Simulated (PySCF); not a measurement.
# [VSe2]+: singlet, from a bent start

The task is one start of a wider search on [VSe2]+: the singlet, built as bent. It is relaxed, tested by its Hessian and followed downhill if it is a saddle.

Computed with PySCF 2.14.0. Level: B3LYP, basis V def2-SVP, Se def2-SVP, no relativity, density fitting.

**1. Starting geometry**

3 atoms, charge 1, spin multiplicity 1.

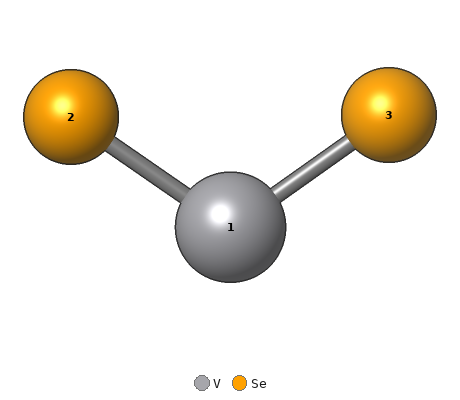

Start geometry, drawn with vanadium grey, selenium orange; atoms are numbered from 1 in the order of the file.

Coordinates in bohr (charge 1 multiplicity 1):
```
V     0.0000    0.0000    0.0000
Se    3.3223    0.0000    2.3263
Se   -3.3223    0.0000    2.3263
```

**2. The SCF at the typed geometry**

One driver script runs all steps and calls PySCF; scf.py shows how it sets up the SCF of each step. The optimiser is the driver's own. After this first run the driver tries any further starts and a stability analysis.

Contents of scf.py:

```python
from pyscf import gto, scf, dft
mol = gto.M(atom='''
V      0.000000     0.000000     0.000000
Se     1.758100     0.000000     1.231000
Se    -1.758100     0.000000     1.231000''',
    basis={'V': 'def2-SVP', 'Se': 'def2-SVP'},
    charge=1, spin=0)
mf = dft.RKS(mol, xc='B3LYP')
mf.grids.atom_grid = (50, 194)
aux = {'V': 'def2-universal-JKFIT', 'Se': 'def2-universal-JKFIT'}
mf = mf.density_fit(auxbasis=aux)
mf.conv_tol = 1e-08
mf.diis_space = 10
mf.max_cycle = 60
mf.init_guess = 'minao'
mf.verbose = 4
mf.kernel()
```

On the command line:

```sh
> OMP_NUM_THREADS=2 python axn.py task.json out
```

The program printed (excerpt; [...] marks lines left out):

```text
[... the frontier levels of the middle cycles are left out ...]
init E= -5744.91141193495
  HOMO = -0.305167921412389  LUMO = -0.284092139042915  gap/eV = 0.57350
cycle= 1 E= -5746.11380694904  delta_E= -1.2  |g|= 0.675  |ddm|= 3.01
  HOMO = -0.435897983008612  LUMO = -0.214711830335796  gap/eV = 6.01878
cycle= 2 E= -5744.29254830649  delta_E= 1.82  |g|= 2.11  |ddm|= 2.21
  HOMO = -0.434241114555503  LUMO = -0.431841703400431  gap/eV = 0.06529
cycle= 3 E= -5744.29605528954  delta_E= -0.00351  |g|= 3.31  |ddm|= 3.18
cycle= 4 E= -5744.55556328116  delta_E= -0.26  |g|= 3.08  |ddm|= 0.124
cycle= 5 E= -5744.65092194557  delta_E= -0.0954  |g|= 2.98  |ddm|= 0.0967
cycle= 6 E= -5745.21835453032  delta_E= -0.567  |g|= 2.36  |ddm|= 0.282
cycle= 7 E= -5745.24512094867  delta_E= -0.0268  |g|= 2.34  |ddm|= 0.0798
cycle= 8 E= -5745.64009224153  delta_E= -0.395  |g|= 1.77  |ddm|= 0.272
cycle= 9 E= -5746.04694198857  delta_E= -0.407  |g|= 0.892  |ddm|= 0.403
cycle= 10 E= -5746.197021694  delta_E= -0.15  |g|= 0.0299  |ddm|= 0.44
cycle= 11 E= -5746.19719620086  delta_E= -0.000175  |g|= 0.00508  |ddm|= 0.0419
cycle= 12 E= -5746.19720198278  delta_E= -5.78e-06  |g|= 0.00934  |ddm|= 0.0154
cycle= 13 E= -5746.19722446566  delta_E= -2.25e-05  |g|= 0.00318  |ddm|= 0.0101
cycle= 14 E= -5746.19722990843  delta_E= -5.44e-06  |g|= 0.00127  |ddm|= 0.00967
cycle= 15 E= -5746.19723033161  delta_E= -4.23e-07  |g|= 0.0004  |ddm|= 0.0018
cycle= 16 E= -5746.1972303659  delta_E= -3.43e-08  |g|= 0.000278  |ddm|= 0.000797
cycle= 17 E= -5746.19723038201  delta_E= -1.61e-08  |g|= 3.85e-05  |ddm|= 0.000186
cycle= 18 E= -5746.19723038241  delta_E= -3.98e-10  |g|= 2.24e-05  |ddm|= 5.66e-05
  HOMO = -0.441873209984468  LUMO = -0.362678780793675  gap/eV = 2.15499
Extra cycle  E= -5746.19723037417  delta_E= 8.24e-09  |g|= 0.000198  |ddm|= 0.00013
converged SCF energy = -5746.19723037417
```

This step, with its further starts and checks, ran for 35 s (2 threads of Intel Xeon at 2.50GHz (Skylake/Cascade Lake), shared host).

Energies from each starting density:

```csv
start,energy (Eh)
the minimal-basis guess,-5746.197230
a thermally smeared density,-5746.197230
a smeared PBE density,-5746.197230
```

No lower closed-shell solution turned up from the other starts or in the test of internal stability.

**3. Relaxing the singlet from the bent start**

The program finds C2v symmetry in the start, which this walk keeps. Threshold on the gradient: 0.0003 Eh/bohr, with a further test on the energy change.

Edit scf.py of step 2 so:

```diff
@@ -3,3 +3,3 @@
-V      0.000000     0.000000     0.000000
-Se     1.758100     0.000000     1.231000
-Se    -1.758100     0.000000     1.231000''',
+V      0.000000     0.000000    -0.933472
+Se     1.758100     0.000000     0.297528
+Se    -1.758100     0.000000     0.297528''',
@@ -15 +14,0 @@
-mf.init_guess = 'minao'
```

The optimiser's trace:

```csv
step,energy (Eh),change (kJ/mol),largest symmetric gradient (Eh/bohr)
0,-5746.197230,0.00,0.00938
1,-5746.197705,-1.25,0.00357
2,-5746.197824,-1.56,0.00092
3,-5746.197826,-1.56,0.00018
```

The walk took 25 s.

Positions (Å) and forces (eV/Å) along the way:

```
step 0
V    0.000   0.000  -0.933   0.000   0.000   0.356
Se   1.758   0.000   0.298  -0.483   0.000  -0.178
Se  -1.758   0.000   0.298   0.483   0.000  -0.178
step 1
V    0.000   0.000  -0.937  -0.002   0.000   0.056
Se   1.737   0.000   0.299  -0.183   0.000  -0.028
Se  -1.737   0.000   0.299   0.185   0.000  -0.029
step 2
V    0.000   0.000  -0.946   0.000   0.000  -0.047
Se   1.718   0.000   0.304   0.013   0.000   0.024
Se  -1.718   0.000   0.304  -0.013   0.000   0.024
step 3
V    0.000   0.000  -0.948  -0.001   0.000  -0.009
Se   1.717   0.000   0.305   0.004   0.000   0.005
Se  -1.717   0.000   0.305  -0.003   0.000   0.004
```

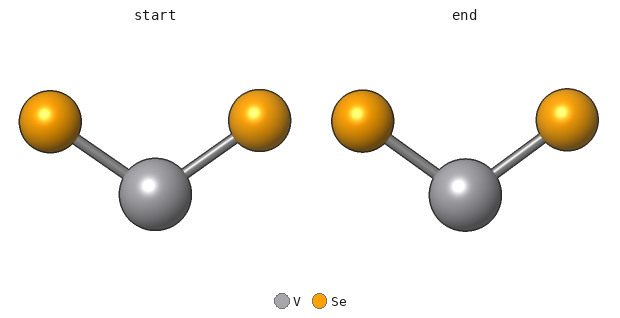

Start and end of the relaxation.

End point (C2v, 3 steps, 1.6 kJ/mol gained): V–Se 2.125 Å (×2); Se–V–Se 107.8°.

**4. Frequencies**

On the finer grid the gradient is checked again; gradients at displacements of ±0.02 bohr then give force constants and infrared intensities.

Edit scf.py of step 3 so:

```diff
@@ -3,3 +3,3 @@
-V      0.000000     0.000000    -0.933472
-Se     1.758100     0.000000     0.297528
-Se    -1.758100     0.000000     0.297528''',
+V      0.000000     0.000000    -0.951007
+Se     1.716467     0.000000     0.303312
+Se    -1.716467     0.000000     0.303312''',
@@ -9 +9 @@
-mf.grids.atom_grid = (50, 194)
+mf.grids.atom_grid = (75, 302)
@@ -12 +12 @@
-mf.conv_tol = 1e-08
+mf.conv_tol = 1e-10
```

This SCF starts from the last density.

Log of the central SCF (cycles and frontier levels):

```text
init E= -5746.19761150796
  HOMO = -0.44050523729174  LUMO = -0.3621873364616  gap/eV = 2.13114
cycle= 1 E= -5746.19761150631  delta_E= 1.66e-09  |g|= 9.05e-05  |ddm|= 5.3e-05
  HOMO = -0.440505666536626  LUMO = -0.362154464737399  gap/eV = 2.13204
cycle= 2 E= -5746.19761133746  delta_E= 1.69e-07  |g|= 0.000908  |ddm|= 0.000529
  HOMO = -0.44050526726398  LUMO = -0.362184317789317  gap/eV = 2.13122
cycle= 3 E= -5746.19761150797  delta_E= -1.71e-07  |g|= 5.34e-06  |ddm|= 0.000481
  HOMO = -0.440505271745943  LUMO = -0.36218431558189  gap/eV = 2.13122
cycle= 4 E= -5746.197611508  delta_E= -3.09e-11  |g|= 2.07e-07  |ddm|= 6.98e-06
  HOMO = -0.440505280989715  LUMO = -0.362184317328135  gap/eV = 2.13122
Extra cycle  E= -5746.19761150801  delta_E= -1.18e-11  |g|= 3.31e-07  |ddm|= 6.77e-07
converged SCF energy = -5746.19761150801
```

The whole step took 84 s.

Geometry: C2v; V–Se 2.126 Å (×2); Se–V–Se 107.7°.

Harmonic modes (main isotopes):

| symmetry | ω (cm⁻¹) | IR (km/mol) | μ (u) |
| --- | --- | --- | --- |
| a1 | 144 | 0.3 | 72.63 |
| a1 | 435 | 5.8 | 60.05 |
| b2 | 479 | 44.6 | 57.83 |

Every mode is real; the point is a minimum.

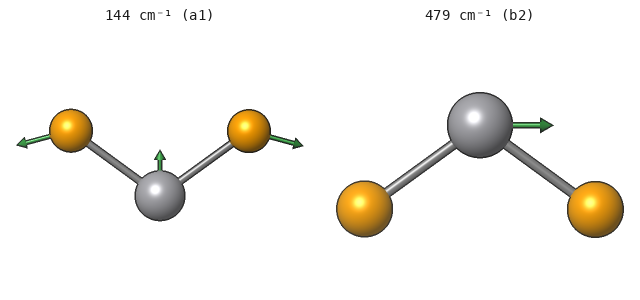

Displacements of 2 of the modes, as arrows (one member where a mode is degenerate).

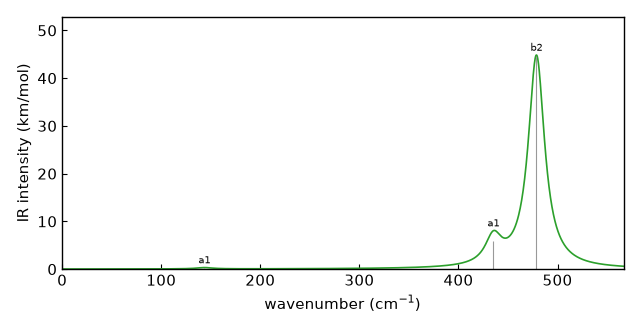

The harmonic infrared spectrum (widths in cm⁻¹). Lines are broadened to a width of 20 cm⁻¹ (Lorentzian).

Properties at this point:

```
Dipole moment about the centre of mass                          : 4.66 D
Highest occupied level                                          : -11.99 eV
Lowest empty level                                              : -9.86 eV
Rotational constants                                            : 0.2774, 0.0358, 0.03171 cm⁻¹
Zero-point energy                                               : 6.3 kJ/mol
Principal polarisabilities                                      : 33.3, 44.6, 114.9 bohr³
Principal traceless quadrupole moments about the centre of mass : -4.40, 0.38, 4.03 D Å
Entropy at 298.15 K and 1 bar                                   : 305.1 J/(mol K)
Heat capacity Cp at 298.15 K                                    : 52.5 J/(mol K)
Enthalpy at 298.15 K above 0 K                                  : 12.99 kJ/mol
Rotational symmetry number                                      : 2
```

Populations by atom (charges in e):

```json
{"atom": "V1", "Mulliken": "0.71", "Löwdin": "0.32", "polar tensor": "1.10", "Mayer order to V1": "–"}
{"atom": "Se2,3", "Mulliken": "0.15", "Löwdin": "0.34", "polar tensor": "-0.05", "Mayer order to V1": "2.55"}
```

Mulliken populations on V1: s 6.28, p 12.39, d 3.61, f 0.01.

**5. Stability of the closed shell**

At the lowest minimum the closed shell is tested against spin polarisation, on the (50, 194) grid. It is stable.

**6. What came out**

| quantity | value |
| --- | --- |
| minimum | singlet, C2v |
| geometry | V–Se 2.126 Å (×2); Se–V–Se 107.7° |
| wavenumbers (cm⁻¹) | 144 (a1), 435 (a1), 479 (b2) |
| dipole moment (centre of mass) | 4.66 D |
| highest occupied, lowest empty level | -11.99, -9.86 eV |
| polar-tensor charge of V1 | +1.10 e |
| zero-point energy | 6.3 kJ/mol |
| entropy at 298.15 K | 305.1 J/(mol K) |

In words: The bent start keeps its C2v symmetry and ends in a minimum. The strongest infrared band lies at 479 cm⁻¹ (b2). Other starts or spin states, not run here, may lie lower.

The search up to here ran for 2.5 min (2 threads of Intel Xeon at 2.50GHz (Skylake/Cascade Lake), shared host).
